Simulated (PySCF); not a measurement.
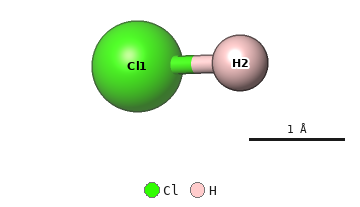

The structure as given in the input (ball-and-stick view, seen at a tilt; atoms are numbered from 1 in the order of the input). Bond lengths as drawn: Cl–H 1.28 Å.

**What a change does: single-point calculation on HCl**

System: HCl.
Method of run A: RKS PBE-D4/def2-TZVPP, density fitting (PySCF 2.14.0).

The geometry comes from this level: PBE0-D4/def2-TZVP. Text and figures count atoms from 1; the logs count them from 0 in places.

## Input, run A
```python
import json, numpy as np
from pyscf import gto, scf, dft, mp, cc
EV, BOHR = 27.211386245988, 0.529177210903
mol = gto.M(atom="""
Cl 1.534505 -2.265873 1.167074
H 0.655277 -1.399991 0.831322
""", basis="def2-tzvpp", charge=0, spin=0, max_memory=8670, verbose=0)
def mean_field(mol, dm=None):
    mf = dft.RKS(mol, xc="pbe").density_fit()
    mf.conv_tol = 1e-9; mf.grids.level = 4
    mf.kernel(dm0=dm)
    if not mf.converged: mf = mf.newton().run(mf.mo_coeff, mf.mo_occ)
    assert mf.converged
    return mf
def d4(mol):
    from pyscf.dispersion.dftd4 import DFTD4Dispersion
    real = gto.M(atom=[(mol.atom_pure_symbol(i), mol.atom_coord(i)) for i in range(2)], unit='B', charge=mol.charge, spin=None, basis='def2-svp', verbose=0)
    r = DFTD4Dispersion(real, xc="pbe", atm=True).get_dispersion(grad=True); return r["energy"], r["gradient"]
def energy_and_gradient(mol, dm=None):
    mf = mean_field(mol, dm); e, g = d4(mol)
    return mf, (mf.e_tot + e) * EV, (mf.nuc_grad_method().kernel()[:2] + g) * EV / BOHR
out = {}
mf = mean_field(mol); e = d4(mol)[0]
out.update(energy=(mf.e_tot + e) * EV, converged=True, dispersion=e * EV)
out['s2'] = mf.spin_square()[0]; out['nelec'] = mol.nelec
print(f"Total energy {out['energy']:.6f} eV, <S^2> {out['s2']:.4f}")
json.dump(out, open("out.json", "w"), default=float)
```

Command:
```bash
OMP_NUM_THREADS=4 python run.py
```

Hardware: 4 threads of Intel Xeon @ 2.50GHz, 180 GiB of memory available, shared host.

## Output (run A)
```
Total energy -12534.317817 eV, <S^2> 0.0000
```

The input of run B differs as follows (lines with − go, lines with + come):
```diff
-    mf = dft.RKS(mol, xc="pbe").density_fit()
+    mf = dft.RKS(mol, xc="pbe0").density_fit()
-    r = DFTD4Dispersion(real, xc="pbe", atm=True).get_dispersion(grad=True); return r["energy"], r["gradient"]
+    r = DFTD4Dispersion(real, xc="pbe0", atm=True).get_dispersion(grad=True); return r["energy"], r["gradient"]
```

How does run B compare with run A?

The total energies belong to different models, so their difference says nothing on which is more stable or more accurate. The functional changes from PBE to PBE0.

## Output (run B)
```
Total energy -12535.350928 eV, <S^2> 0.0000
```

## The two runs side by side

| quantity | run A | run B |
| --- | --- | --- |
| outcome | converged | converged |
| total energy (hartree) | −460.627684 | −460.665650 |
| basis functions | 56 | 56 |
| wall time (shared host) | 3 s | 2.8 s |
